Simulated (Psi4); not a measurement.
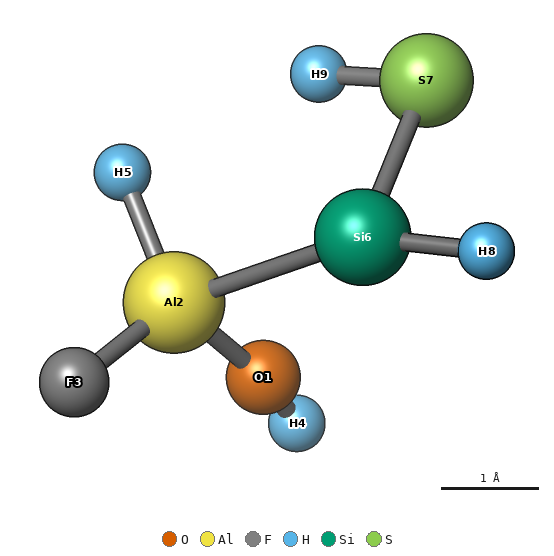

The input geometry (ball-and-stick view, seen at a tilt; atoms are numbered from 1 in the order of the input). Sticks mark near contacts.

**Interaction calculation, with input and output: AlSiH₄SOF (part 1 of 2)**

The run: interaction calculation of AlSiH₄SOF. Method and program: PBE0/def2-SVPD, RKS (Psi4 1.11).

The geometry comes from this level: GFN2-xTB.

## Input file (alfh4ossi.inp)
```
memory 1600 mb

molecule m {
  0 1
  O     -0.296220     1.713990    -0.169550
  Al    -0.231070     0.577970     1.038360
  F     -1.362130     0.528980     2.252850
  H     -0.287630     2.491720    -0.706320
  H      1.217750     0.291210     1.486870
  --
  0 1
  Si    -0.705420    -1.306420    -0.501370
  S      1.225420    -1.500180    -1.368190
  H     -1.389720    -2.060520    -1.575020
  H      1.829020    -0.736750    -0.457630
  symmetry c1
  no_reorient
  no_com
}

set {
  reference rks
}

E, wfn = energy('pbe0/def2-SVPD', bsse_type='cp', return_wfn=True)
print_variables()
```

Machine: 1 thread of INTEL XEON PLATINUM @ 2.10GHz (Emerald Rapids), 24 GiB of memory available, shared host.

Launched with:
```bash
psi4 -i alfh4ossi.inp -o alfh4ossi.out -n 1
```

## Output
```
Psi4 1.11 release

  //>>>>>>>>>>>>>>>>>>>>>>>>>>>>>>>>>>>//
  //   ManyBody Setup: N-Body Levels 2 //
  //<<<<<<<<<<<<<<<<<<<<<<<<<<<<<<<<<<<//

    Model chemistry "(auto)" (§A):          3
        Number of 1-body computations:      2 (nocp: 0, cp: 2, vmfc_compute: 0)
        Number of 2-body computations:      1 (nocp: 0, cp: 1, vmfc_compute: 0)

    -----------------------------------------------------------------------
                               Psi4 1.11 release

    h
    h
    h

    -----------------------------------------------------------------------

    Memory:     1.5 GiB
    Threads:    1
                ecpint, einsums, f̶o̶r̶t̶e̶, gauxc, gcp, g̶d̶m̶a̶, geometric, g̶p̶u̶_̶d̶f̶c̶c̶,
                i̶n̶t̶e̶g̶r̶a̶t̶o̶r̶x̶x̶, i̶p̶i̶, libefp, m̶d̶i̶, m̶p̶2̶d̶, m̶r̶c̶c̶, ooo,
                o̶p̶e̶n̶f̶e̶r̶m̶i̶o̶n̶p̶s̶i̶4̶, pcmsolver, p̶s̶i̶4̶f̶o̶c̶k̶c̶i̶, p̶s̶i̶x̶a̶s̶,
                p̶y̶e̶i̶n̶s̶u̶m̶s̶, r̶e̶s̶p̶, s̶i̶m̶i̶n̶t̶, s̶n̶s̶m̶p̶2̶,
                v̶2̶r̶d̶m̶_̶c̶a̶s̶s̶c̶f̶

   => Loading Basis Set <=

    Name: DEF2-SVPD
    Role: ORBITAL
    Keyword: BASIS

         ---------------------------------------------------------
                                   SCF
                              RKS Reference
                        1 Threads,   1525 MiB Core
         ---------------------------------------------------------

  ==> Geometry <==

    Molecular point group: c1
    Full point group: C1

    Geometry (in Bohr), charge = 0, multiplicity = 1:

       Center              X                  Y                   Z               Mass
    ------------   -----------------  -----------------  -----------------  -----------------
      Gh(O)          -0.559774672883     3.238971681774    -0.320403064571    15.994914619570
      Gh(AL)         -0.436659015810     1.092205008731     1.962216019630    26.981538530000
      Gh(F)          -2.574052647270     0.999627325845     4.257269501738    18.998403162730
      Gh(H)          -0.543541925465     4.708668381326    -1.334751356933     1.007825032230
      Gh(H)           2.301213989276     0.550307144995     2.809777084159     1.007825032230
         SI          -1.333050603421    -2.468776004821    -0.947451987521    27.976926534650
         S            2.315708188658    -2.834929338889    -2.585504387590    31.972071174400
         H           -2.626190191071    -3.893818476028    -2.976356442119     1.007825032230
         H            3.456346877985    -1.392255722931    -0.864795366793     1.007825032230

  Running in c1 symmetry.

  Rotational constants: A =      0.12918  B =      0.04196  C =      0.03644 [cm^-1]
  Rotational constants: A =   3872.73939  B =   1257.99071  C =   1092.49277 [MHz]
  Nuclear repulsion =   73.284685223212350

  Charge       = 0
  Multiplicity = 1
  Electrons    = 32
  Nalpha       = 16
  Nbeta        = 16

  ==> Algorithm <==

  SCF Algorithm Type is DF.
  DIIS enabled.
  MOM disabled.
  Fractional occupation disabled.
  Guess Type is SAD.
  Energy threshold   = 1.00e-06
  Density threshold  = 1.00e-06
  Integral threshold = 1.00e-12

  ==> Primary Basis <==

  Basis Set: DEF2-SVPD
    Blend: DEF2-SVPD
    Number of shells: 65
    Number of basis functions: 153
    Number of Cartesian functions: 163
    Spherical Harmonics?: true
    Max angular momentum: 2

  ==> DFT Potential <==

   => LibXC <=

    Version 7.1.2

   => Composite Functional: PBE0 <=

    PBE0 Hyb-GGA Exchange-Correlation Functional

    Deriv               =              1
    GGA                 =           TRUE
    Meta                =          FALSE

    Exchange Hybrid     =           TRUE
    MP2 Hybrid          =          FALSE

   => Exchange Functionals <=

    0.7500   Perdew, Burke & Ernzerhof

   => Exact (HF) Exchange <=

    0.2500               HF

   => Correlation Functionals <=

    1.0000   Perdew, Burke & Ernzerhof

   => LibXC Density Thresholds  <==

    XC_HYB_GGA_XC_PBEH:  1.00E-15

   => Molecular Quadrature <=

    Radial Scheme          =       TREUTLER
    Pruning Scheme         =           NONE
    Nuclear Scheme         =       TREUTLER

    Blocking Scheme        =         OCTREE
    BS radius alpha        =              1
    Pruning alpha          =              1
    Radial Points          =             75
    Spherical Points       =            302
    Total Points           =         195538
    Total Blocks           =           1503
    Max Points             =            256
    Max Functions          =            149
    Weights Tolerance      =       1.00E-15

   => Loading Basis Set <=

    Name: (DEF2-SVPD AUX)
    Role: JKFIT
    Keyword: DF_BASIS_SCF

  ==> Integral Setup <==

  DFHelper Memory: AOs need 0.111 GiB; user supplied 0.437 GiB.
  SCF_SUBTYPE=INCORE selected. In-core MEM_DF algorithm will be used.
  Using in-core AOs.

  ==> MemDFJK: Density-Fitted J/K Matrices <==

    J tasked:                   Yes
    K tasked:                   Yes
    wK tasked:                   No
    Memory [MiB]:               447
    Algorithm:                 Core
    Schwarz Cutoff:           1E-12
    Mask sparsity (%):       2.9903
    Fitting Condition:        1E-10

   => Auxiliary Basis Set <=

  Basis Set: (DEF2-SVPD AUX)
    Blend: DEF2-UNIVERSAL-JKFIT
    Number of shells: 188
    Number of basis functions: 610
    Number of Cartesian functions: 731
    Spherical Harmonics?: true
    Max angular momentum: 4

  Cached 100.0% of DFT collocation blocks in 0.681 [GiB].

  Minimum eigenvalue in the overlap matrix is 7.6937014396E-05.
  Reciprocal condition number of the overlap matrix is 8.9651030469E-06.
    Using symmetric orthogonalization.

  ==> Pre-Iterations <==

  SCF Guess: Superposition of Atomic Densities via on-the-fly atomic UHF (no occupation information).

   -------------------------
    Irrep   Nso     Nmo
   -------------------------
     A        153     153
   -------------------------
    Total     153     153
   -------------------------

  ==> Iterations <==

                           Total Energy        Delta E     RMS |[F,P]|

   @DF-RKS iter SAD:  -688.09805374801635   -6.88098e+02   0.00000e+00
   @DF-RKS iter   1:  -688.34945225239153   -2.51399e-01   1.69099e-03 ADIIS/DIIS
   @DF-RKS iter   2:  -688.35285246096248   -3.40021e-03   1.57681e-03 ADIIS/DIIS
   @DF-RKS iter   3:  -688.38858840840510   -3.57359e-02   3.36229e-04 ADIIS/DIIS
   @DF-RKS iter   4:  -688.39072612364509   -2.13772e-03   6.78441e-05 DIIS
   @DF-RKS iter   5:  -688.39080715608145   -8.10324e-05   1.26766e-05 DIIS
   @DF-RKS iter   6:  -688.39080989701540   -2.74093e-06   2.09849e-06 DIIS
   @DF-RKS iter   7:  -688.39080996886992   -7.18545e-08   7.18808e-07 DIIS
  Energy and wave function converged.

  ==> Post-Iterations <==

   Electrons on quadrature grid:
      Ntotal   =   31.9999946178 ; deviation = -5.382e-06

    Orbital Energies [Eh]
    ---------------------

    Doubly Occupied:

       1A    -89.033764     2A    -66.272314     3A     -8.030977
       4A     -5.971862     5A     -5.968319     6A     -5.966937
       7A     -5.359068     8A     -3.699472     9A     -3.695016
      10A     -3.690929    11A     -0.771999    12A     -0.521917
      13A     -0.418951    14A     -0.357783    15A     -0.310689
      16A     -0.249695

    Virtual:

      17A     -0.094388    18A     -0.008453    19A      0.008394
      20A      0.042045    21A      0.044206    22A      0.047156
      23A      0.056277    24A      0.068320    25A      0.076472
      26A      0.084582    27A      0.098580    28A      0.109084
      29A      0.112997    30A      0.129664    31A      0.136008
      32A      0.145298    33A      0.150949    34A      0.154474
      35A      0.164326    36A      0.169315    37A      0.190003
      38A      0.208634    39A      0.215256    40A      0.225330
      41A      0.234091    42A      0.251980    43A      0.257970
      44A      0.268014    45A      0.273524    46A      0.292523
      47A      0.300140    48A      0.301915    49A      0.310017
      50A      0.321141    51A      0.339910    52A      0.350634
      53A      0.355919    54A      0.359995    55A      0.372509
      56A      0.381150    57A      0.401796    58A      0.415148
      59A      0.429962    60A      0.437880    61A      0.439292
      62A      0.465050    63A      0.473334    64A      0.491703
      65A      0.499583    66A      0.524791    67A      0.538275
      68A      0.560453    69A      0.580989    70A      0.582651
      71A      0.591362    72A      0.603376    73A      0.626366
      74A      0.633868    75A      0.663971    76A      0.686054
      77A      0.700459    78A      0.727653    79A      0.750916
      80A      0.759403    81A      0.800090    82A      0.808091
      83A      0.820607    84A      0.826629    85A      0.849030
      86A      0.862148    87A      0.865974    88A      0.874106
      89A      0.897746    90A      0.915059    91A      0.941878
      92A      0.957758    93A      0.959678    94A      0.990889
      95A      0.993712    96A      1.010310    97A      1.026981
      98A      1.051279    99A      1.061323   100A      1.117932
     101A      1.126819   102A      1.132563   103A      1.154387
     104A      1.179133   105A      1.229964   106A      1.316036
     107A      1.329461   108A      1.363158   109A      1.433724
     110A      1.465393   111A      1.522950   112A      1.596942
     113A      1.699588   114A      1.716810   115A      1.774266
     116A      1.787660   117A      1.832428   118A      1.951480
     119A      2.175844   120A      2.199326   121A      2.281114
     122A      2.327365   123A      2.363192   124A      2.449158
     125A      2.598097   126A      2.610370   127A      2.843347
     128A      2.909262   129A      3.257301   130A      3.505400
     131A      4.056296   132A      4.385487   133A      4.389221
     134A      4.641906   135A      4.685449   136A      5.147996
     137A      5.156277   138A      5.212989   139A      5.218528
     140A      5.341821   141A      5.384796   142A      5.656087
     143A      5.692202   144A      7.049068   145A      7.219207
     146A      7.260021   147A      7.848832   148A     11.459840
     149A     11.828961   150A     12.199388   151A     35.143803
     152A     44.540582   153A     88.684272

    Final Occupation by Irrep:
              A
    DOCC [    16 ]
    NA   [    16 ]
    NB   [    16 ]

  @DF-RKS Final Energy:  -688.39080996886992

   => Energetics <=

    Nuclear Repulsion Energy =             73.2846852232123496
    One-Electron Energy =               -1097.5808125348883095
    Two-Electron Energy =                 371.4121346440231264
    DFT Exchange-Correlation Energy =     -35.5068173012172252
    Empirical Dispersion Energy =           0.0000000000000000
    VV10 Nonlocal Energy =                  0.0000000000000000
    Total Energy =                       -688.3908099688700304

Computation Completed

Properties will be evaluated at   0.000000,   0.000000,   0.000000 [a0]

Properties computed using the SCF density matrix

 Multipole Moments:

 ------------------------------------------------------------------------------------
     Multipole            Electronic (a.u.)      Nuclear  (a.u.)        Total (a.u.)
 ------------------------------------------------------------------------------------

 L = 1.  Multiply by 2.5417464519 to convert [e a0] to [Debye]
 Dipole X            :        -19.1540475           19.2187793            0.0647318
 Dipole Y            :         85.2951026          -85.2078077            0.0872949
 Dipole Z            :         58.5783261          -58.4735498            0.1047763
 Magnitude           :                                                    0.1509592

 ------------------------------------------------------------------------------------

	total time  =          7 seconds =       0.12 minutes

    Psi4 run time: 0:00:07.18

    -----------------------------------------------------------------------
                               Psi4 1.11 release

    h
    h
    h

    -----------------------------------------------------------------------
```

Cost: the Psi4 run behind this (9 atoms in its input) took 26 s on one thread of Intel Xeon Platinum 8581C (Emerald Rapids). The machine was shared, so the time is rough.
